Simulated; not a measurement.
# Li2Hg: one candidate structure, part 2 of 2

Aim: relax Li2Hg from this start, Cr2B type (I4/mcm, No. 140), and see where it ends.

DFT PBE, scalar-relativistic, plane waves, PAW.

**4. Relaxing cell and atoms**

Input file input.yaml:

```yaml
crystal:
  lattice:
    - [-3.2053988422, 3.2053988422, 2.9962386271]
    - [3.2053988422, -3.2053988422, 2.9962386271]
    - [3.2053988422, 3.2053988422, -2.9962386271]
  atoms:
    - { symbol: Li, position: [0.6640098915, 0.1640098915, 0.8280197829] }
    - { symbol: Li, position: [0.1640098915, 0.3359901085, 0.5] }
    - { symbol: Li, position: [0.3359901085, 0.8359901085, 0.1719802171] }
    - { symbol: Li, position: [0.8359901085, 0.6640098915, 0.5] }
    - { symbol: Hg, position: [0.25, 0.25, 0.0] }
    - { symbol: Hg, position: [0.75, 0.75, 0.0] }
basis:
  ecutwfc: 420
kpoints:
  mp_grid: { grid: [8, 8, 8] }
hamiltonian:
  xc: pbe
scf:
  occupations: { method: gaussian, width: 0.1 }
output:
  forces: true
  stress: true
  eigenvalues: true
  write_density: true
  write_potential: true
  elf: true
  volumetric_format: npy
relax:
  adjacent_minimum: "off"
  f_tol: 0.01
  max_steps: 80
  cell: { stress_tol: 0.05 }
```

Launch:

```console
> dft run input.yaml --threads 1 --pin off --max-ram 2560MiB --backend cpu --events-out ev --progress --plain --runs-dir out
```

The log of the run:

```text
Warning: RAYON_NUM_THREADS=1 ignored (pool sized by the plan → 1); use --threads N
Engine: dft, aarch64-unknown-linux-gnu
Pseudopotentials: kind: paw
Pseudopotential: Li, paw, valence charge 3, recommended cutoff 420 eV (normal), Li.paw
Pseudopotential: Hg, paw, valence charge 20, recommended cutoff 420 eV (normal), Hg.paw
Functional definition: PBE
  parameter kappa = 0.804
  parameter beta = 0.06672455060314922
  exchange = pbe_x(kappa = kappa, mu = beta*pi^2/3)
  correlation = pbe_c(beta = beta)
Crystal: 6 atoms, lattice volume = 123.140 Å³
Basis set: ecut = 420 eV, 2395 PW (Γ), exchange–correlation on 80×80×80 points (8 copies of the dense FFT grid, shifted against one another)
Bands: 32, of which v1, the nominal top of the filled ones, is band 26 counted from 1 (25 counted from 0)
Symmetry: 16 space group operations
Space group: I4/mcm (ITA 140), of the structure as read, at distance tolerance 5.0e-5 Å
k-points: 59 of 512
Non-local potential: Li, projectors of the file, l = 0: 3, l = 1: 2, l = 2: 1
Non-local potential: Hg, projectors of the file, l = 0: 3, l = 1: 2, l = 2: 2, l = 3: 1
PAW form: soft (Blöchl's): semilocal exchange-correlation on the pseudo side does not see the compensation charge
PAW one-centre angular grid: Li, 110 points (default); XC on 64 Gauss nodes
PAW one-centre angular grid: Hg, 590 points (default); XC on 64 Gauss nodes
Initial density: superposition of atomic densities (neutral atoms: chi_scale 0, normalization atom), corrected by the library's trained network
Initial wavefunctions: pseudopotential atomic-orbital guess
Functional: x = pbe(κ = 0.804, μ = 0.2195149727645171), c = pbe(β = 0.06672455060314922)
SCF iter   1: F=—  HF=-28447.177910 eV  |F-HF|=—  |Δ(HF+E_count)|=         —  Δρ=1.46e-3  dr2=6.48e-3  ethr=1.77e-3  ⟨swp⟩=6.6  Hψ=7313  notcnv=0
preconditioner: auto → Kerker (q_TF=auto, 2.363 Å⁻¹)  [metal: Δε(μ)=0.024 eV  Ē_g=8.929 eV  σ=0.100 eV  W_gap=0.13  n_scr=18 (ndim 8)  ℏωp=17.7 eV  f_vac=0.000  D(μ)=1.53/eV (n_scr^D=12)]
SCF iter   2: F=—  HF=-28447.178287 eV  |F-HF|=—  |Δ(HF+E_count)|=   3.77e-4  Δρ=9.53e-4  dr2=3.20e-3  ethr=1.25e-5  ⟨swp⟩=1.8  Hψ=2707  notcnv=0
SCF iter   3: F=—  HF=-28447.177552 eV  |F-HF|=—  |Δ(HF+E_count)|=   7.35e-4  Δρ=2.81e-4  dr2=1.75e-4  ethr=6.15e-6  ⟨swp⟩=2.0  Hψ=2040  notcnv=0
SCF iter   4: F=—  HF=-28447.177540 eV  |F-HF|=—  |Δ(HF+E_count)|=   1.25e-5  Δρ=1.19e-4  dr2=2.27e-5  ethr=3.37e-7  ⟨swp⟩=2.0  Hψ=2075  notcnv=0
SCF iter   5: F=—  HF=-28447.177543 eV  |F-HF|=—  |Δ(HF+E_count)|=   3.56e-6  Δρ=2.67e-5  dr2=1.69e-6  ethr=4.36e-8  ⟨swp⟩=2.0  Hψ=2055  notcnv=0
SCF iter   6: F=—  HF=-28447.177543 eV  |F-HF|=—  |Δ(HF+E_count)|=   1.96e-7  Δρ=8.96e-6  dr2=2.01e-7  ethr=3.24e-9  ⟨swp⟩=2.2  Hψ=2524  notcnv=0
SCF iter   7: F=-28447.177543 eV  HF=-28447.177543 eV  |F-HF|=5.83e-9  |Δ(HF+E_count)|=   3.80e-9  Δρ=3.97e-6  dr2=2.07e-8  ethr=1.92e-10  ⟨swp⟩=11.3  Hψ=11350  notcnv=0
SCF 1 converged in 7 iterations: F = -28447.177543 eV  dr2 = 2.07e-8
relax step   1: F+E_penalty+E_count = -28447.17754340 eV  Δ(F+E_penalty+E_count) = +0.000e0 eV  max|allowed force component| = 3.670e-4 eV/Å  Δτ_max = 0.0000 Å  P = -0.026 GPa  Ω = 123.140 Å³  (7 SCF iters, dr2 threshold 1.00e-7 eV, accepted)
Crystal: 6 atoms, lattice volume = 123.003 Å³
Basis set: ecut = 420 eV, 2387 PW (Γ), exchange–correlation on 80×80×80 points (8 copies of the dense FFT grid, shifted against one another)
Initial density: handed on by an earlier stage of this run
Initial wavefunctions: those handed on with the density
iter 1 solved again at ethr=5.37e-7 eV; its pass at ethr=3.10e-3 eV (dr2=2.79e-4 eV) is discarded
SCF iter   1: F=—  HF=-28447.181461 eV  |F-HF|=—  |Δ(HF+E_count)|=         —  Δρ=4.74e-4  dr2=2.97e-4  ethr=5.37e-7  ⟨swp⟩=2.6  Hψ=10112  notcnv=0
preconditioner: auto → Kerker (q_TF=auto, 2.364 Å⁻¹)  [metal: Δε(μ)=0.040 eV  Ē_g=8.948 eV  σ=0.100 eV  W_gap=0.22  n_scr=18 (ndim 8)  ℏωp=17.7 eV  f_vac=0.000  D(μ)=1.74/eV (n_scr^D=12)]
SCF iter   2: F=—  HF=-28447.181413 eV  |F-HF|=—  |Δ(HF+E_count)|=   4.76e-5  Δρ=2.83e-4  dr2=1.17e-4  ethr=5.37e-7  ⟨swp⟩=1.1  Hψ=1894  notcnv=0
SCF iter   3: F=—  HF=-28447.181379 eV  |F-HF|=—  |Δ(HF+E_count)|=   3.40e-5  Δρ=3.08e-5  dr2=8.46e-7  ethr=2.24e-7  ⟨swp⟩=2.0  Hψ=2716  notcnv=0
SCF iter   4: F=-28447.181379 eV  HF=-28447.181379 eV  |F-HF|=1.61e-8  |Δ(HF+E_count)|=   3.70e-8  Δρ=8.00e-6  dr2=1.26e-7  ethr=9.70e-10  ⟨swp⟩=9.3  Hψ=12182  notcnv=0
SCF 2 converged in 4 iterations: F = -28447.181379 eV  dr2 = 1.26e-7
relax step   2: F+E_penalty+E_count = -28447.18137931 eV  Δ(F+E_penalty+E_count) = -3.836e-3 eV  max|allowed force component| = 3.028e-3 eV/Å  Δτ_max = 0.0009 Å  P = -0.089 GPa  Ω = 123.003 Å³  energy of the carried Pulay correction = +2.714e-5 eV  (4 SCF iters, dr2 threshold 5.04e-7 eV, accepted)
Crystal: 6 atoms, lattice volume = 122.165 Å³
iter 1 solved again at ethr=6.79e-7 eV; its pass at ethr=3.10e-3 eV (dr2=3.53e-4 eV) is discarded
SCF iter   1: F=—  HF=-28447.182091 eV  |F-HF|=—  |Δ(HF+E_count)|=         —  Δρ=4.69e-4  dr2=3.17e-4  ethr=6.79e-7  ⟨swp⟩=2.4  Hψ=9212  notcnv=0
preconditioner: auto → Kerker (q_TF=auto, 2.366 Å⁻¹)  [metal: Δε(μ)=0.021 eV  Ē_g=8.956 eV  σ=0.100 eV  W_gap=0.12  n_scr=18 (ndim 8)  ℏωp=17.8 eV  f_vac=0.000  D(μ)=1.80/eV (n_scr^D=12)]
SCF iter   2: F=—  HF=-28447.182023 eV  |F-HF|=—  |Δ(HF+E_count)|=   6.77e-5  Δρ=2.63e-4  dr2=9.51e-5  ethr=6.09e-7  ⟨swp⟩=2.4  Hψ=2701  notcnv=0
SCF iter   3: F=—  HF=-28447.182000 eV  |F-HF|=—  |Δ(HF+E_count)|=   2.37e-5  Δρ=6.19e-5  dr2=7.46e-6  ethr=1.83e-7  ⟨swp⟩=2.1  Hψ=2672  notcnv=0
SCF iter   4: F=—  HF=-28447.181995 eV  |F-HF|=—  |Δ(HF+E_count)|=   4.77e-6  Δρ=1.83e-5  dr2=5.80e-7  ethr=1.43e-8  ⟨swp⟩=2.1  Hψ=2673  notcnv=0
SCF iter   5: F=-28447.181995 eV  HF=-28447.181995 eV  |F-HF|=1.02e-8  |Δ(HF+E_count)|=   1.03e-7  Δρ=5.24e-6  dr2=5.35e-8  ethr=1.19e-10  ⟨swp⟩=5.7  Hψ=11190  notcnv=0
SCF 3 converged in 5 iterations: F = -28447.181995 eV  dr2 = 5.35e-8
relax step   3: F+E_penalty+E_count = -28447.18199502 eV  Δ(F+E_penalty+E_count) = -6.157e-4 eV  max|allowed force component| = 7.316e-3 eV/Å  Δτ_max = 0.0072 Å  P = +0.070 GPa  Ω = 122.165 Å³  energy of the carried Pulay correction = +1.450e-4 eV  (5 SCF iters, dr2 threshold 6.19e-8 eV, accepted)
Crystal: 6 atoms, lattice volume = 122.197 Å³
iter 1 solved again at ethr=3.52e-7 eV; its pass at ethr=3.10e-3 eV (dr2=1.83e-4 eV) is discarded
SCF iter   1: F=—  HF=-28447.182094 eV  |F-HF|=—  |Δ(HF+E_count)|=         —  Δρ=4.03e-4  dr2=1.91e-4  ethr=3.52e-7  ⟨swp⟩=2.0  Hψ=8672  notcnv=0
preconditioner: auto → Kerker (q_TF=auto, 2.366 Å⁻¹)  [metal: Δε(μ)=0.017 eV  Ē_g=8.952 eV  σ=0.100 eV  W_gap=0.10  n_scr=18 (ndim 8)  ℏωp=17.8 eV  f_vac=0.000  D(μ)=1.77/eV (n_scr^D=12)]
SCF iter   2: F=—  HF=-28447.182101 eV  |F-HF|=—  |Δ(HF+E_count)|=   6.75e-6  Δρ=2.43e-4  dr2=9.46e-5  ethr=3.52e-7  ⟨swp⟩=1.0  Hψ=1888  notcnv=0
SCF iter   3: F=—  HF=-28447.182082 eV  |F-HF|=—  |Δ(HF+E_count)|=   1.86e-5  Δρ=4.98e-5  dr2=4.61e-6  ethr=1.82e-7  ⟨swp⟩=1.9  Hψ=1999  notcnv=0
SCF iter   4: F=—  HF=-28447.182077 eV  |F-HF|=—  |Δ(HF+E_count)|=   5.73e-6  Δρ=1.96e-5  dr2=7.61e-7  ethr=8.86e-9  ⟨swp⟩=2.9  Hψ=3327  notcnv=0
SCF iter   5: F=-28447.182077 eV  HF=-28447.182077 eV  |F-HF|=1.92e-8  |Δ(HF+E_count)|=   5.04e-9  Δρ=4.18e-6  dr2=2.06e-8  ethr=4.56e-11  ⟨swp⟩=6.0  Hψ=10957  notcnv=0
SCF 4 converged in 5 iterations: F = -28447.182077 eV  dr2 = 2.06e-8
relax step   4: F+E_penalty+E_count = -28447.18207653 eV  Δ(F+E_penalty+E_count) = -8.151e-5 eV  max|allowed force component| = 4.687e-3 eV/Å  Δτ_max = 0.0097 Å  P = +0.010 GPa  Ω = 122.197 Å³  energy of the carried Pulay correction = +1.413e-4 eV  (5 SCF iters, dr2 threshold 2.37e-8 eV, accepted)
Initial wavefunctions: pseudopotential atomic-orbital guess (no wavefunctions were taken with the density)
iter 1 solved again at ethr=5.17e-8 eV; its pass at ethr=3.10e-3 eV (dr2=2.69e-5 eV) is discarded
SCF iter   1: F=—  HF=-28447.181769 eV  |F-HF|=—  |Δ(HF+E_count)|=         —  Δρ=1.27e-4  dr2=5.58e-7  ethr=5.17e-8  ⟨swp⟩=3.1  Hψ=12118  notcnv=0
preconditioner: auto → Kerker (q_TF=auto, 2.366 Å⁻¹)  [metal: Δε(μ)=0.017 eV  Ē_g=8.955 eV  σ=0.100 eV  W_gap=0.10  n_scr=18 (ndim 8)  ℏωp=17.8 eV  f_vac=0.000  D(μ)=1.79/eV (n_scr^D=12)]
SCF iter   2: F=—  HF=-28447.181885 eV  |F-HF|=—  |Δ(HF+E_count)|=   1.16e-4  Δρ=6.42e-5  dr2=1.49e-7  ethr=1.07e-9  ⟨swp⟩=2.0  Hψ=2280  notcnv=0
SCF iter   3: F=—  HF=-28447.181923 eV  |F-HF|=—  |Δ(HF+E_count)|=   3.85e-5  Δρ=1.67e-6  dr2=3.60e-9  ethr=2.86e-10  ⟨swp⟩=2.0  Hψ=2719  notcnv=0
SCF iter   4: F=—  HF=-28447.181923 eV  |F-HF|=—  |Δ(HF+E_count)|=   7.14e-9  Δρ=6.90e-7  dr2=1.23e-9  ethr=6.91e-12  ⟨swp⟩=1.1  Hψ=1971  notcnv=0
SCF iter   5: F=—  HF=-28447.181923 eV  |F-HF|=—  |Δ(HF+E_count)|=  4.22e-10  Δρ=1.92e-7  dr2=8.67e-11  ethr=2.36e-12  ⟨swp⟩=1.9  Hψ=2002  notcnv=0
SCF iter   6: F=-28447.181923 eV  HF=-28447.181923 eV  |F-HF|=0.00e0  |Δ(HF+E_count)|=    0.00e0  Δρ=5.09e-8  dr2=4.71e-12  ethr=1.00e-12  ⟨swp⟩=5.6  Hψ=7395  notcnv=0
SCF 5 converged in 6 iterations: F = -28447.181923 eV  dr2 = 4.71e-12
relax step   5: F+E_penalty+E_count = -28447.18192319 eV  Δ(F+E_penalty+E_count) = +1.533e-4 eV  max|allowed force component| = 4.692e-3 eV/Å  Δτ_max = 0.0000 Å  P = +0.010 GPa  Ω = 122.197 Å³  stress off target by 2.00e-2 GPa  SCF on the basis re-selected at this cell (its energy is not comparable with the rows above)  (6 SCF iters)
basis re-selected at this cell: Δ(F+E_penalty+E_count) = +1.533e-4 eV, ΔP = +0.000 GPa vs the last step (what re-selecting the basis moved, of the pressure what is left beyond the Pulay correction that the steps carried, after the strain that the cell walked since its last selection, with what the two solves' SCF thresholds leave and, on support functions, any second-order correction that the steps lacked; it is no measure of the basis error at this ecutwfc). This SCF's stress stands 2.00e-2 GPa from its target on what of the cell is left free (relax.cell.stress_tol is 5.00e-2 GPa) and its largest allowed force component is 4.69e-3 eV/Å (relax.f_tol is 1.00e-2 eV/Å): within both
SCF converged after 6 iterations
Free energy (F): -28447.181923 eV
Harris-Foulkes:  -28447.181923 eV  (|F-HF|=0.00e0)
Internal energy: -28447.172981 eV  (E = F + TS)
E sigma→0 (E₀):  -28447.177452 eV
Entropy (-TS):   -0.008942 eV (-1.490 meV/atom)
Fermi energy:    6.608609 eV
--- Per-component energies (eV) ---
  E_band       = -1424.866924
  E_kinetic    = 1294.632567
  E_local      = -7951.428461  (includes V_loc(G=0)·N_el)
  E_nonlocal   = 7.723580
  E_hartree    = 3368.487358
  E_xc         = -484.308900
  E_vxc        = -580.653297  (∫ρ·V_xc dr)
  E_paw        = -19971.294245  (= ΣΔE_a)
  E_vpaw       = -932.117943  (= ΣTr[D̂ρ^β])
  E_aug_tail   = 0.001783  (compensation charges beyond the density's cutoff)
  E_ewald      = -4710.986664
  E_smearing   = -0.008942  (= −TS)
  E_closure    = -0.000000  (closes the sum)
  Σ components = -28447.181923   (vs F -28447.181923, Δ=0.00e0)
--- Forces (eV/Å), atoms counted from 1 ---
  atom   1  Li     0.00469246     0.00469246     0.00000000
  atom   2  Li    -0.00469246     0.00469246    -0.00000000
  atom   3  Li    -0.00469246    -0.00469246     0.00000000
  atom   4  Li     0.00469246    -0.00469246     0.00000000
  atom   5  Hg     0.00000000    -0.00000000     0.00000000
  atom   6  Hg     0.00000000     0.00000000     0.00000000
  max |Σ_I F_I| component: 1.73e-17 eV/Å
--- Stress (GPa, compression-positive) ---
        0.019973       0.000000       0.000000
        0.000000       0.019973      -0.000000
        0.000000      -0.000000      -0.010830
  P = ⅓ Tr σ = 0.0097 GPa (0.097 kbar)
--- Band table (eV; the first three rows and the last of 59) ---
  k-point 0: bands = ["-108.7720", "-108.7710", "-57.2073", "-57.1954", "-57.1954", "-57.1924", "-57.1924", "-57.1673", "-39.9566", "-39.9510", "-39.9474", "-39.9474", "-1.6773", "-1.1217", "-1.1217", "-0.8205", "-0.6245", "-0.5847", "-0.4423", "-0.1797", "-0.1797", "-0.1359", "0.1117", "5.4803", "6.0466", "7.2595", "7.2595", "7.6628", "7.6628", "8.3566", "8.8572", "10.0678"]
  k-point 1: bands = ["-108.7720", "-108.7710", "-57.2073", "-57.1954", "-57.1954", "-57.1923", "-57.1923", "-57.1673", "-39.9562", "-39.9512", "-39.9476", "-39.9474", "-1.6767", "-1.1224", "-1.1166", "-0.8051", "-0.6311", "-0.5753", "-0.4604", "-0.1837", "-0.1794", "-0.0596", "0.0920", "5.2416", "5.9656", "6.3596", "7.3949", "7.3989", "8.2194", "8.7227", "9.3658", "10.5386"]
  k-point 2: bands = ["-108.7720", "-108.7710", "-57.2073", "-57.1954", "-57.1954", "-57.1923", "-57.1923", "-57.1673", "-39.9553", "-39.9516", "-39.9480", "-39.9474", "-1.6754", "-1.1237", "-1.1036", "-0.7731", "-0.6476", "-0.5521", "-0.5082", "-0.1934", "-0.1785", "0.0500", "0.1573", "4.8793", "5.2011", "5.8156", "6.9473", "7.6823", "8.7915", "9.5040", "10.2577", "11.6081"]
  k-point 58: bands = ["-108.7720", "-108.7710", "-57.2074", "-57.1955", "-57.1955", "-57.1923", "-57.1923", "-57.1673", "-39.9534", "-39.9505", "-39.9490", "-39.9490", "-1.6715", "-1.0863", "-1.0863", "-0.7604", "-0.6572", "-0.5747", "-0.4735", "-0.2195", "-0.2042", "-0.2042", "1.1391", "3.6452", "5.1193", "5.1193", "5.2991", "6.5298", "11.2831", "11.2831", "11.7743", "12.0821"]
--- Relaxed structure (4 steps of the walk, 4 accepted, 1 SCFs on fresh bases) ---
  F+E_penalty+E_count = -28447.18192319 eV   max|allowed force component| = 4.692e-3 eV/Å   (the final SCF, on the basis selected at the relaxed cell)
  cell:  # Å, volume = 122.1967 Å³
    - [-3.1694844927349113, 3.1694844927349113, 3.0410413464808492]
    - [3.1694844927349113, -3.1694844927349113, 3.0410413464808492]
    - [3.1694844927349113, 3.1694844927349113, -3.0410413464808492]
  atoms:
    - { symbol: Li, position: [0.6638400785742846, 0.16384007857428468, 0.8276801571485692] }
    - { symbol: Li, position: [0.16384007857428468, 0.33615992142571544, 0.5] }
    - { symbol: Li, position: [0.33615992142571527, 0.8361599214257154, 0.1723198428514308] }
    - { symbol: Li, position: [0.8361599214257154, 0.6638400785742845, 0.5] }
    - { symbol: Hg, position: [0.24999999999999997, 0.24999999999999997, 4.7917689913234147e-20] }
    - { symbol: Hg, position: [0.7499999999999999, 0.7499999999999999, 4.791768991323424e-20] }
```

Run time: 51 s. Hardware: 1 thread of Arm Neoverse V2, shared host; peak memory 0.48 GiB.

The steps of the relaxation:

```csv
step,energy from step 1 (eV/cell),largest force component (eV/Å),pressure (GPa),volume (Å³)
1,0.0000,0.0004,-0.03,123.14
2,-0.0038,0.0030,-0.09,123.00
3,-0.0045,0.0073,0.07,122.16
4,-0.0045,0.0047,0.01,122.20
5,-0.0044,0.0047,0.01,122.20
```

Step 1 is the start. Step 5 repeats the geometry before it on a plane-wave basis chosen anew for that cell, so its energy need not be comparable with the rows above.

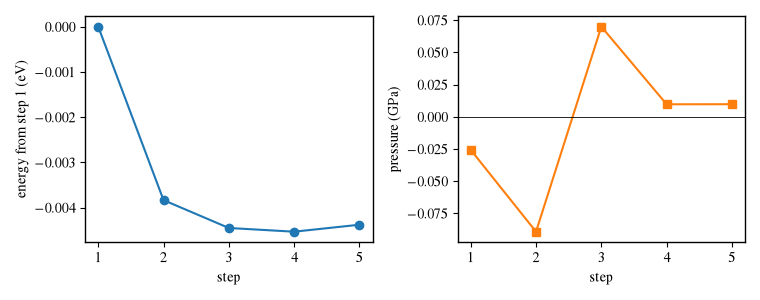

Energy and pressure along the relaxation.

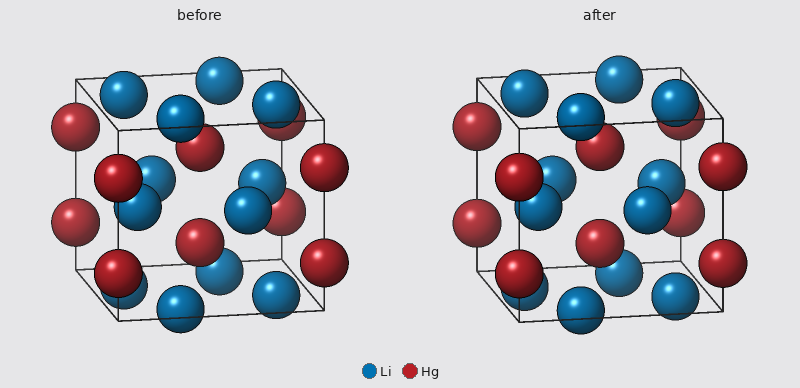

Before and after, at one scale. The change is too small to see at this scale.

Lengths and angles in the start's conventional setting:

|  | before | after | change |
| --- | --- | --- | --- |
| a (Å) | 6.411 | 6.339 | -1.1 % |
| b (Å) | 6.411 | 6.339 | -1.1 % |
| c (Å) | 5.992 | 6.082 | +1.5 % |
| volume (Å³/atom) | 20.52 | 20.37 | -0.8 % |
| shortest distance (Å) | 2.827 | 2.816 | -0.4 % |
| space group (0.01 Å) | I4/mcm | I4/mcm | same |

Forces and stress were held to the start's 16 operations: a distortion of lower symmetry was not tested.

Axes a, b and c in the maps are those of this run's conventional cell (a, b, c = 6.339, 6.339, 6.082 Å).

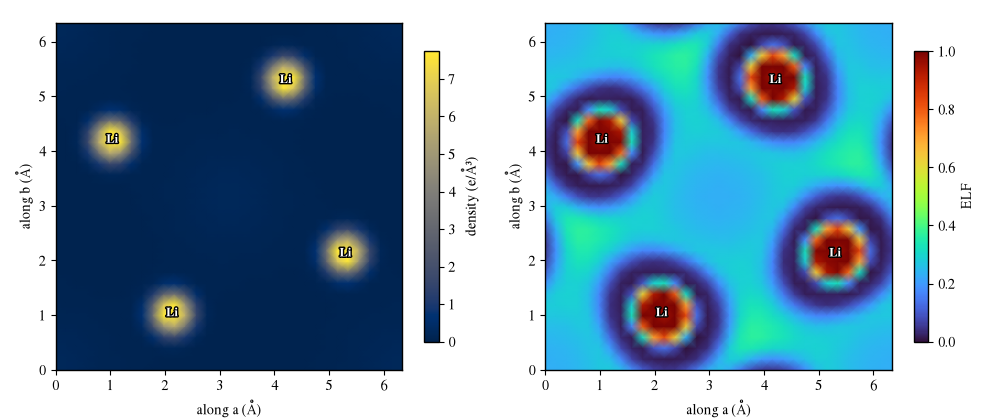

Density (left) and ELF (right) in a lattice plane of the grid's cell (edges 6.34 and 6.34 Å, at 0.000 of the third edge), which holds Li. Only atoms in the plane are labelled; the density scale stops at 7.74 e/Å³. Both are smooth fields of the valence electrons: close to the nuclei they are not physical.

**5. Variant: ecutrho_ratio 6**

Input file input.yaml:

```yaml
crystal:
  lattice:
    - [-3.1694844927, 3.1694844927, 3.0410413465]
    - [3.1694844927, -3.1694844927, 3.0410413465]
    - [3.1694844927, 3.1694844927, -3.0410413465]
  atoms:
    - { symbol: Li, position: [0.6638400786, 0.1638400786, 0.8276801571] }
    - { symbol: Li, position: [0.1638400786, 0.3361599214, 0.5] }
    - { symbol: Li, position: [0.3361599214, 0.8361599214, 0.1723198429] }
    - { symbol: Li, position: [0.8361599214, 0.6638400786, 0.5] }
    - { symbol: Hg, position: [0.25, 0.25, 0.0] }
    - { symbol: Hg, position: [0.75, 0.75, 0.0] }
basis:
  ecutwfc: 420
  ecutrho_ratio: 6
kpoints:
  mp_grid: { grid: [8, 8, 8] }
hamiltonian:
  xc: pbe
scf:
  occupations: { method: gaussian, width: 0.1 }
output:
  forces: true
  eigenvalues: true
  stress: true
```

Launch:

```console
> dft run input.yaml --threads 1 --pin off --max-ram 2560MiB --backend cpu --events-out ev --progress --plain --runs-dir out
```

The log of the run, cut to the lines that bear on the results:

```text
Warning: RAYON_NUM_THREADS=1 ignored (pool sized by the plan → 1); use --threads N
[...]
[... 4 set-up lines as earlier in the session ...]
[...]
Crystal: 6 atoms, lattice volume = 122.197 Å³
Basis set: ecut = 420 eV, 2387 PW (Γ), exchange–correlation on 90×90×90 points (8 copies of the dense FFT grid, shifted against one another)
Bands: 32, of which v1, the nominal top of the filled ones, is band 26 counted from 1 (25 counted from 0)
[... 2 set-up lines as earlier in the session ...]
k-points: 59 of 512
[...]
SCF iter   1: F=—  HF=-28447.182210 eV  |F-HF|=—  |Δ(HF+E_count)|=         —  Δρ=1.43e-3  dr2=6.02e-3  ethr=1.77e-3  ⟨swp⟩=6.5  Hψ=7326  notcnv=0
[...]
SCF iter   7: F=-28447.181883 eV  HF=-28447.181883 eV  |F-HF|=5.62e-9  |Δ(HF+E_count)|=   8.68e-9  Δρ=3.72e-6  dr2=1.81e-8  ethr=1.92e-10  ⟨swp⟩=8.1  Hψ=7477  notcnv=0
[...]
SCF converged after 7 iterations
Free energy (F): -28447.181883 eV
[...]
E sigma→0 (E₀):  -28447.177412 eV
Entropy (-TS):   -0.008942 eV (-1.490 meV/atom)
Fermi energy:    6.608605 eV
[...]
--- Forces (eV/Å), atoms counted from 1 ---
  atom   1  Li     0.00469130     0.00469130     0.00000000
  atom   2  Li    -0.00469130     0.00469130    -0.00000000
  atom   3  Li    -0.00469130    -0.00469130     0.00000000
  atom   4  Li     0.00469130    -0.00469130    -0.00000000
  atom   5  Hg     0.00000000     0.00000000     0.00000000
  atom   6  Hg     0.00000000     0.00000000     0.00000000
[...]
--- Stress (GPa, compression-positive) ---
        0.019838       0.000000       0.000000
        0.000000       0.019838      -0.000000
        0.000000       0.000000      -0.010862
  P = ⅓ Tr σ = 0.0096 GPa (0.096 kbar)
--- Band table (eV; the first three rows and the last of 59) ---
[...]
```

Run time: 8.7 s. Hardware: 1 thread of Arm Neoverse V2, shared host; peak memory 0.49 GiB.

| run | ending | energy change | pressure (GPa) | gap (eV) | force (eV/Å) | cycles | time |
| --- | --- | --- | --- | --- | --- | --- | --- |
| step 4 | converged | 0 | 0.0 | 0.00 | 0.01 | - | 51 s |
| variant | converged | 0.0 meV/atom | 0.0 | 0.00 | 0.01 | 7 | 8.7 s |

Changing the numerical grids leaves the energy as it was (0.0 meV/atom).

**6. Results**

What follows sums up all 2 parts. Changes of volume or cell count from the first structure of part 1.

Formation energies count from the elements, computed with the same settings in runs not shown here.

```
                          quantity                                                                      value
               cell (conventional)  a = 6.339 Å, b = 6.339 Å, c = 6.082 Å, α = 90.00°, β = 90.00°, γ = 90.00°
                       space group                                                           I4/mcm (No. 140)
                            volume                                                              20.37 Å³/atom
                   gap on the mesh                                                               none (metal)
formation energy from the elements                                                             -0.258 eV/atom
```

The space group stayed I4/mcm, and from the first guess the volume went from 16.66 to 20.37 Å³/atom. With -0.26 eV/atom it lies under the elements, which doesn't yet make it stable against other compounds of them. Spin-orbit coupling is left out for Hg.
